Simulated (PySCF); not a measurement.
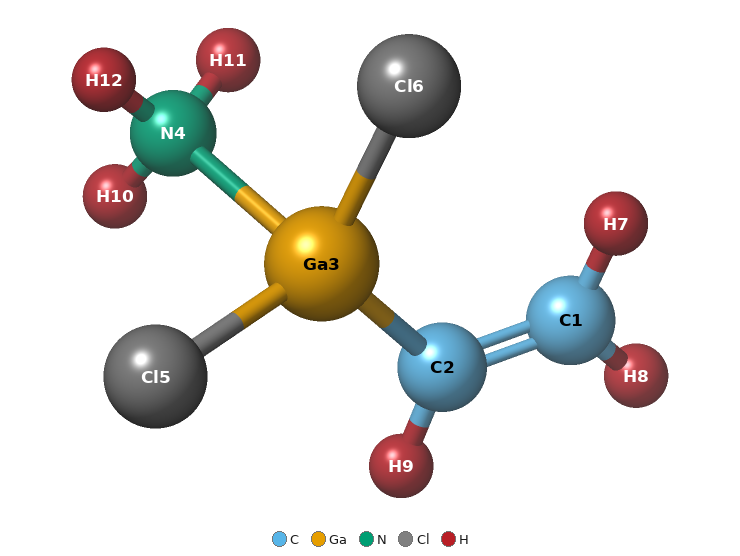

The geometry was computed by an optimisation with GFN2-xTB. No frequency run is at hand to confirm it as a minimum. Method: B3LYP/pcJ-1 (pcSseg-1 on Ga) indirect spin-spin coupling, non-relativistic, gas phase (PySCF 2.14.0). Isotopes: 13C, 1H, 15N.

Give the spin–spin coupling constants of these pairs, with the number of bonds between them: N4/H12, N4/H11, N4/H10, C2/N4.

```tsv
pair	bonds apart	J (Hz)
N4, H12	1	−71.2
N4, H11	1	−72.2
N4, H10	1	−72.1
C2, N4	2	−4.7
```

The geometry is semi-empirical. Around Ga such bond lengths and angles can be off by a tenth of an ångström or more and by several degrees, and values that hang on the shape move with them.

The PySCF run behind this (12 atoms in its input) took 1.7 min of wall time on one thread of Arm Neoverse N1, with a peak memory of 0.99 GiB. The host was shared with other jobs.
